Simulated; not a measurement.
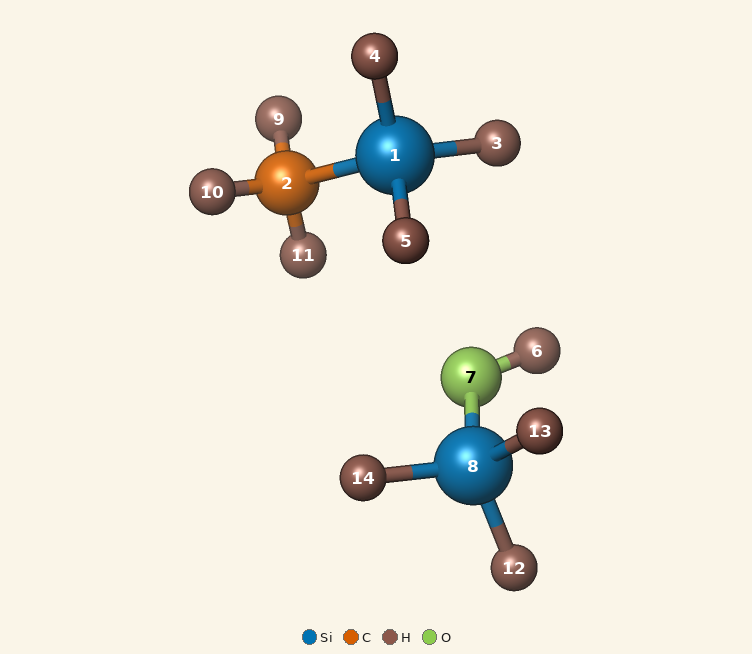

Atoms carry their numbers in the input. The computed structure is the end point of a PBE0-D4/def2-TZVP optimisation.

What are the angles C2–Si1–H3, C2–Si1–H4, C2–Si1–H5, Si1–C2–H9, Si1–C2–H10, Si1–C2–H11, H6–O7–Si8, O7–Si8–H12, O7–Si8–H13, O7–Si8–H14?

| angle | degrees |
| --- | --- |
| C2–Si1–H3 | 111.4 |
| C2–Si1–H4 | 110.6 |
| C2–Si1–H5 | 111.4 |
| Si1–C2–H9 | 110.8 |
| Si1–C2–H10 | 110.7 |
| Si1–C2–H11 | 109.9 |
| H6–O7–Si8 | 117.7 |
| O7–Si8–H12 | 111.3 |
| O7–Si8–H13 | 111.5 |
| O7–Si8–H14 | 105.8 |

Run time: the PBE0-D4/def2-TZVP run behind this (14 atoms in its input) needed 2.1 min of wall time on 8 threads of Arm Neoverse V1. The host was shared with other jobs. The program was a development build.
